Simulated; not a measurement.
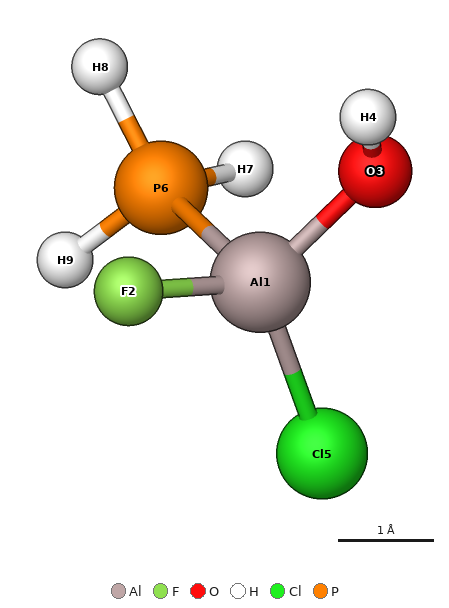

*The starting structure (ball-and-stick view, seen at a tilt; atoms are numbered from 1 in the order of the input). Sticks mark near contacts.*

Bond lengths as drawn: Al–Cl 2.14 Å, Al–F 1.69 Å, Al–O 1.72 Å, Al–P 2.57 Å, H–O 0.97 Å and H–P 1.43 Å.

## AlPH$_{4}$ClOF: nudged elastic band

The run: nudged elastic band of AlPH$_{4}$ClOF. Method and program: RKS BLYP/def2-SVP.

One setting was made poor on purpose. It belongs to a series of runs on one base structure; here: band between the two ends. Figures and captions count atoms from 1; the log counts them from 0 in places.

### The program's output
```
Engine: dft, aarch64-unknown-linux-gnu
Functional definition: BLYP
  parameter beta = 0.0042
  parameter a = 0.04918
  parameter b = 0.132
  parameter c = 0.2533
  parameter d = 0.349
  exchange = b88_x(beta = beta)
  correlation = lyp_c(a = a, b = b, c = c, d = d)
1118 factors; their error is unknown
mean field evaluation 1: about -33219.9794 eV, gradient 7.3e1 eV
mean field evaluation 2: about -33070.8729 eV, gradient 2.2e2 eV
mean field evaluation 4: about -33228.0368 eV, gradient 2.6e1 eV
mean field evaluation 8: about -33229.2597 eV, gradient 1.7e-1 eV
mean field evaluation 16: about -33229.2144 eV, gradient 1.4e-4 eV
mean field -33229.21435144 eV, -1221.1511038451 hartree, gradient 2.4e-5 eV, S^2 0.000000; 0 other end points of the search recorded, 0 dependent functions left out
the calculation of the forces begins
reference -33229.21470385 eV, -1221.1511167959 hartree; 33, 33 occupied and 69, 69 virtual orbitals, 1118 factors
1118 factors; their error is unknown
mean field evaluation 32: about -33227.7128 eV, gradient 8.8e-4 eV
mean field -33227.71275158 eV, -1221.0959210678 hartree, gradient 3.5e-5 eV, S^2 0.000000; 0 other end points of the search recorded, 0 dependent functions left out
[... from here on the field's lines of each further geometry are left out, up to the last ...]
NEB iter   1: max|band force component| = 4.822e0 eV/Å  barrier→ = 3.2097 eV  barrier← = 1.7081 eV  Δτ_max = 0.2000 Å  (199 SCF iters)
NEB iter   2: max|band force component| = 1.806e0 eV/Å  barrier→ = 2.5522 eV  barrier← = 1.0506 eV  Δτ_max = 0.1964 Å  (165 SCF iters)
NEB iter   3: max|band force component| = 1.263e0 eV/Å  barrier→ = 2.2003 eV  barrier← = 0.6987 eV  Δτ_max = 0.1998 Å  (160 SCF iters)
NEB iter   4: max|band force component| = 1.292e0 eV/Å  barrier→ = 1.8367 eV  barrier← = 0.3351 eV  Δτ_max = 0.1019 Å  (156 SCF iters)
NEB iter   5: max|band force component| = 7.641e-1 eV/Å  barrier→ = 1.8507 eV  barrier← = 0.3491 eV  Δτ_max = 0.0998 Å  (142 SCF iters)
NEB iter   6: max|band force component| = 4.789e-1 eV/Å  barrier→ = 1.8295 eV  barrier← = 0.3279 eV  CI = image 4  Δτ_max = 0.0997 Å  (140 SCF iters)
NEB iter   7: max|band force component| = 3.715e-1 eV/Å  barrier→ = 1.8020 eV  barrier← = 0.3004 eV  CI = image 4  Δτ_max = 0.1014 Å  (142 SCF iters)
NEB iter   8: max|band force component| = 3.590e-1 eV/Å  barrier→ = 1.7724 eV  barrier← = 0.2708 eV  CI = image 4  Δτ_max = 0.1003 Å  (141 SCF iters)
NEB iter   9: max|band force component| = 2.844e-1 eV/Å  barrier→ = 1.7452 eV  barrier← = 0.2436 eV  CI = image 4  Δτ_max = 0.1000 Å  (141 SCF iters)
the calculation of the forces begins
reference -33227.66136094 eV, -1221.0940324967 hartree; 33, 33 occupied and 69, 69 virtual orbitals, 1118 factors
1118 factors; their error is unknown
mean field evaluation 512: about -33219.2698 eV, gradient 6.8e1 eV
mean field -33227.49179395 eV, -1221.0878010248 hartree, gradient 8.1e-6 eV, S^2 0.000000; 1 other end points of the search recorded, 0 dependent functions left out
the calculation of the forces begins
reference -33227.49213035 eV, -1221.0878133871 hartree; 33, 33 occupied and 69, 69 virtual orbitals, 1118 factors
NEB iter  10: max|band force component| = 1.747e-1 eV/Å  barrier→ = 1.7226 eV  barrier← = 0.2210 eV  CI = image 4  Δτ_max = 0.0000 Å  (280 SCF iters)
```

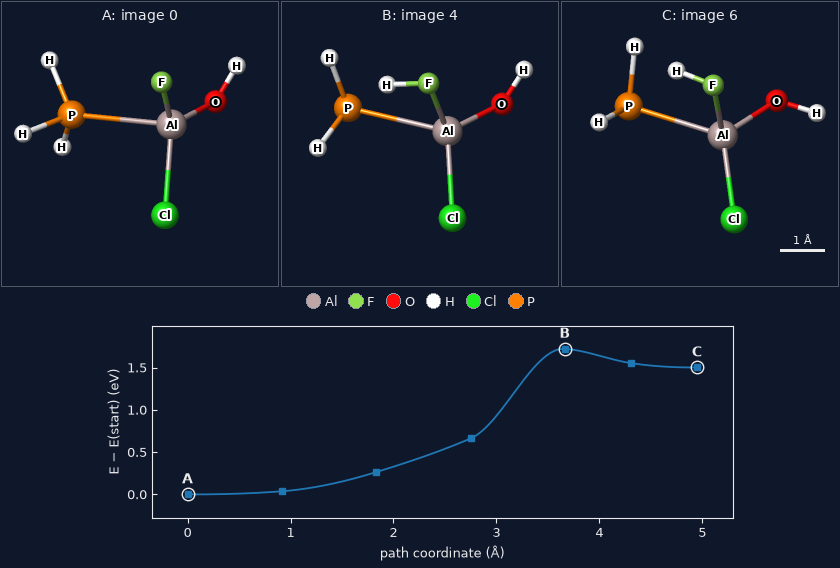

*Images of the last band (counted from 0; ball-and-stick, seen at a tilt) above the energy along the path; the line is a cubic interpolation that uses the forces.*

The highest image is number 4, 1.723 eV above the start and 0.221 eV above the end (the climbing image); the end lies 1.502 eV above the start. The path is 4.95 Å long. The band converged in 10 iterations.

```
Total energy: -33227.49213035 eV, -1221.0878133871 hartree
Atom 0 at    -0.134628     0.340989    -0.187097 Å, force    -0.112343     0.075701    -0.010858 eV/Å
Atom 1 at    -0.137845    -0.213042     1.643716 Å, force    -0.003824     0.064685    -0.047439 eV/Å
Atom 2 at     1.300976    -0.092569    -1.014023 Å, force     0.105548    -0.106991     0.158394 eV/Å
Atom 3 at     2.019892    -0.627915    -0.637034 Å, force    -0.026837     0.061111    -0.081099 eV/Å
Atom 4 at    -2.008746    -0.148713    -1.064121 Å, force     0.055481     0.031289     0.002319 eV/Å
Atom 5 at    -0.198240     2.630690     0.781548 Å, force     0.026771    -0.075939    -0.139630 eV/Å
Atom 6 at    -1.596653     2.688929     1.070316 Å, force    -0.134306     0.024559     0.086540 eV/Å
Atom 7 at     0.206672     2.530464     2.161760 Å, force     0.090675     0.007366     0.021127 eV/Å
Atom 8 at    -0.236930     0.899566     1.718634 Å, force    -0.001166    -0.081781     0.010646 eV/Å
Dipole moment:     0.287208     0.034318     0.561895 e Å
this run last wrote the band of iteration 10 to [file]
```

### The last band as extended XYZ (Å, eV, eV/Å)
```
9
Properties=species:S:1:pos:R:3:forces:R:3 image=0 energy=-33229.21435
Al   -0.0709   -0.2296    0.0204    0.0035  -0.0185   0.0152
F     0.2735   -1.2178    1.3462   -0.0046   0.0179  -0.0224
O     1.1919    0.1971   -1.0727    0.0003  -0.0056   0.0138
H     2.0861   -0.1688   -0.9685    0.0011   0.0032  -0.0080
Cl   -2.0488   -0.3357   -0.7799    0.0008   0.0017   0.0016
P    -0.4523    1.9904    1.2527   -0.0174   0.0065  -0.0083
H    -0.8193    3.1058    0.4413    0.0045  -0.0104   0.0084
H     0.5703    2.6153    2.0314    0.0053   0.0049   0.0050
H    -1.5161    2.0517    2.2029    0.0064   0.0002  -0.0052
9
Properties=species:S:1:pos:R:3:forces:R:3 image=1 energy=-33229.17718
Al   -0.0384   -0.1600   -0.0717   -0.0761  -0.0014   0.0346
F     0.1242   -1.0251    1.3713    0.0349  -0.0195  -0.0185
O     1.3011   -0.0230   -1.1406    0.0734   0.0053   0.0168
H     2.1628   -0.3977   -0.8881   -0.0211   0.0322  -0.0334
Cl   -1.9824   -0.1214   -0.9545   -0.0038  -0.0101  -0.0026
P    -0.4306    2.0526    1.2243   -0.0080  -0.0253   0.0139
H    -1.2502    3.0897    0.6866    0.0296   0.0043  -0.0331
H     0.5469    2.8666    1.8809    0.0182  -0.0296  -0.0194
H    -1.2190    1.7266    2.3654   -0.0471   0.0441   0.0416
9
Properties=species:S:1:pos:R:3:forces:R:3 image=2 energy=-33228.94985
Al   -0.0485   -0.1119   -0.1460   -0.0342  -0.0224  -0.0828
F    -0.0116   -0.8484    1.3753    0.0596  -0.0567  -0.0400
O     1.3510   -0.1400   -1.1367    0.1153  -0.0365   0.0041
H     2.1739   -0.5229   -0.7841   -0.0248   0.0387  -0.0634
Cl   -1.9596   -0.0029   -1.0738    0.0161   0.0181  -0.0161
P    -0.3639    2.2216    1.1124   -0.0541  -0.1849   0.1131
H    -1.5640    2.9864    1.0210    0.0263   0.0849  -0.0548
H     0.4117    3.0821    1.9529    0.0731   0.0698  -0.1299
H    -0.7746    1.3443    2.1526   -0.1773   0.0890   0.2696
9
Properties=species:S:1:pos:R:3:forces:R:3 image=3 energy=-33228.55174
Al   -0.1086   -0.0737   -0.0972    0.0216  -0.3453   0.0728
F    -0.0679   -0.6882    1.4849    0.0264  -0.3731  -0.0390
O     1.3150   -0.0988   -1.0348    0.0466   0.0310  -0.1448
H     2.1209   -0.5383   -0.7220    0.1134   0.0033   0.0368
Cl   -1.9869   -0.0471   -1.0526   -0.0525   0.1098  -0.0449
P    -0.2715    2.5111    0.9321   -0.0500  -0.1685   0.1527
H    -1.6508    2.8034    1.1761   -0.0074   0.1079   0.1201
H     0.2589    2.9331    2.1946    0.0388   0.3208  -0.0285
H    -0.3945    1.2069    1.5927   -0.1369   0.3141  -0.1252
9
Properties=species:S:1:pos:R:3:forces:R:3 image=4 energy=-33227.49179
Al   -0.1346    0.3410   -0.1871   -0.1123   0.0757  -0.0109
F    -0.1378   -0.2130    1.6437   -0.0038   0.0647  -0.0474
O     1.3010   -0.0926   -1.0140    0.1055  -0.1070   0.1584
H     2.0199   -0.6279   -0.6370   -0.0268   0.0611  -0.0811
Cl   -2.0087   -0.1487   -1.0641    0.0555   0.0313   0.0023
P    -0.1982    2.6307    0.7815    0.0268  -0.0759  -0.1396
H    -1.5967    2.6889    1.0703   -0.1343   0.0246   0.0865
H     0.2067    2.5305    2.1618    0.0907   0.0074   0.0211
H    -0.2369    0.8996    1.7186   -0.0012  -0.0818   0.0106
9
Properties=species:S:1:pos:R:3:forces:R:3 image=5 energy=-33227.66102
Al   -0.1321    0.4964   -0.2164   -0.0281   0.1288   0.0006
F    -0.1895   -0.1596    1.7023   -0.0581  -0.0861   0.0383
O     1.4381    0.0805   -0.7608    0.0700   0.0212   0.0769
H     1.8200   -0.8065   -0.8432   -0.0295  -0.0655  -0.1077
Cl   -1.9250   -0.2574   -1.0990    0.0611  -0.0387  -0.0051
P    -0.2258    2.7399    0.6626    0.0155   0.0244  -0.0662
H    -1.6064    2.6589    1.0527   -0.0631   0.0334   0.0460
H     0.2614    2.4646    2.0089   -0.0008  -0.0454  -0.0724
H    -0.2263    0.7916    1.9666    0.0330   0.0278   0.0895
9
Properties=species:S:1:pos:R:3:forces:R:3 image=6 energy=-33227.71275
Al   -0.1216    0.5084   -0.1911   -0.0057  -0.0013   0.0221
F    -0.3759   -0.1450    1.7543    0.0100  -0.0139   0.0148
O     1.4977    0.0448   -0.5346   -0.0178   0.0083   0.0049
H     1.7463   -0.7411   -1.0482    0.0009   0.0002  -0.0073
Cl   -1.7821   -0.3866   -1.1952    0.0082   0.0083  -0.0099
P    -0.3007    2.7697    0.5699   -0.0019  -0.0152   0.0250
H    -1.5595    2.6084    1.2600    0.0202   0.0063  -0.0187
H     0.4872    2.5823    1.7731   -0.0142   0.0076  -0.0233
H    -0.3769    0.7676    2.0853    0.0003  -0.0004  -0.0077
```

The run was set up as follows.

### The input
```yaml
crystal:
  periodic: [false, false, false]
  atoms:
    - { symbol: Al, position_ang: [-0.070861, -0.229555, 0.020362] }
    - { symbol: F, position_ang: [0.273509, -1.217829, 1.346184] }
    - { symbol: O, position_ang: [1.19192, 0.197096, -1.072698] }
    - { symbol: H, position_ang: [2.086104, -0.168841, -0.968493] }
    - { symbol: Cl, position_ang: [-2.048843, -0.335673, -0.779856] }
    - { symbol: P, position_ang: [-0.452265, 1.990399, 1.252668] }
    - { symbol: H, position_ang: [-0.81929, 3.105821, 0.441261] }
    - { symbol: H, position_ang: [0.570341, 2.6153, 2.03141] }
    - { symbol: H, position_ang: [-1.516116, 2.051681, 2.202861] }
basis:
  gaussian: { orbitals: def2-SVP }
hamiltonian:
  xc: blyp
neb:
  order_check: false
  images: 5
  f_tol: 0.2
  max_iterations: 60
  final_atoms:
    - { symbol: Al, position_ang: [-0.12162349, 0.50837386, -0.19105493] }
    - { symbol: F, position_ang: [-0.37593547, -0.14495444, 1.75434394] }
    - { symbol: O, position_ang: [1.49774695, 0.04480256, -0.53460512] }
    - { symbol: H, position_ang: [1.7463002, -0.74114666, -1.04817784] }
    - { symbol: Cl, position_ang: [-1.78206177, -0.38663792, -1.1951514] }
    - { symbol: P, position_ang: [-0.30072452, 2.769703, 0.56991541] }
    - { symbol: H, position_ang: [-1.55948019, 2.60840837, 1.26004774] }
    - { symbol: H, position_ang: [0.48719756, 2.58225726, 1.77308081] }
    - { symbol: H, position_ang: [-0.37692026, 0.76759297, 2.08530039] }
  initial_path:
    images:
      - { positions_ang: [[-0.070861, -0.229555, 0.020362], [0.273509, -1.217829, 1.346184], [1.19192, 0.197096, -1.072698], [2.086104, -0.168841, -0.968493], [-2.048843, -0.335673, -0.779856], [-0.452265, 1.990399, 1.252668], [-0.81929, 3.105821, 0.441261], [0.570341, 2.6153, 2.03141], [-1.516116, 2.051681, 2.202861]] }
      - { positions_ang: [[-0.05004986, -0.14143484, -0.00609024], [0.19205342, -0.84501502, 1.55620271], [1.30008657, 0.16356421, -1.04018496], [1.99547254, -0.39340512, -1.04493985], [-2.01917328, -0.18904729, -0.89857305], [-0.40754808, 2.12772324, 1.14118912], [-1.09402252, 3.01982425, 0.51769542], [0.3523084, 2.53408505, 2.12709516], [-1.05462818, 1.73210452, 2.12130469]] }
      - { positions_ang: [[-0.02923871, -0.05331468, -0.03254248], [0.11059783, -0.47220103, 1.76622142], [1.40825314, 0.13003241, -1.00767192], [1.90484107, -0.61796923, -1.1213867], [-1.98950357, -0.04242159, -1.01729011], [-0.36283116, 2.26504748, 1.02971024], [-1.36875505, 2.9338275, 0.59412985], [0.13427579, 2.4528701, 2.22278033], [-0.59314035, 1.41252804, 2.03974838]] }
      - { positions_ang: [[-0.00842757, 0.03480548, -0.05899472], [0.02914225, -0.09938705, 1.97624012], [1.5164197, 0.09650062, -0.97515887], [1.81420961, -0.84253335, -1.19783355], [-1.95983385, 0.10420412, -1.13600716], [-0.31811424, 2.40237172, 0.91823136], [-1.64348757, 2.84783076, 0.67056427], [-0.08375681, 2.37165515, 2.31846549], [-0.13165253, 1.09295156, 1.95819206]] }
      - { positions_ang: [[-0.04615954, 0.19266161, -0.10301479], [-0.10588366, -0.11457618, 1.90227473], [1.51019545, 0.07926793, -0.82830762], [1.79157314, -0.80873779, -1.14794831], [-1.90057649, -0.05940989, -1.15572191], [-0.31231766, 2.52481548, 0.80212604], [-1.61548511, 2.76802329, 0.86705876], [0.10656131, 2.44185585, 2.1366706], [-0.21340844, 0.9844987, 2.00056151]] }
      - { positions_ang: [[-0.08389152, 0.35051773, -0.14703486], [-0.24090957, -0.12976531, 1.82830933], [1.5039712, 0.06203525, -0.68145637], [1.76893667, -0.77494222, -1.09806308], [-1.84131913, -0.2230239, -1.17543665], [-0.30652109, 2.64725924, 0.68602073], [-1.58748265, 2.68821583, 1.06355325], [0.29687944, 2.51205656, 1.9548757], [-0.29516435, 0.87604583, 2.04293095]] }
      - { positions_ang: [[-0.12162349, 0.50837386, -0.19105493], [-0.37593547, -0.14495444, 1.75434394], [1.49774695, 0.04480256, -0.53460512], [1.7463002, -0.74114666, -1.04817784], [-1.78206177, -0.38663792, -1.1951514], [-0.30072452, 2.769703, 0.56991541], [-1.55948019, 2.60840837, 1.26004774], [0.48719756, 2.58225726, 1.77308081], [-0.37692026, 0.76759297, 2.08530039]] }
```

Command:
```bash
dft run input.yaml --threads 2 --pin off --max-ram 3072MiB --backend cpu --events-out ev --progress --plain --runs-dir out
```

### Key numbers

```tsv
quantity	value
outcome	converged
highest image above the start	1.723 eV
highest image above the end	0.221 eV
hardware	2 threads of Arm Neoverse V2, 24 GiB of memory available, shared host
wall time	97 s (CPU time 3.2 min)
peak memory	0.14 GiB
```

### Remarks

A deliberately poor setting: loose force. Whether the highest image is a saddle point, and of what order, was not checked.
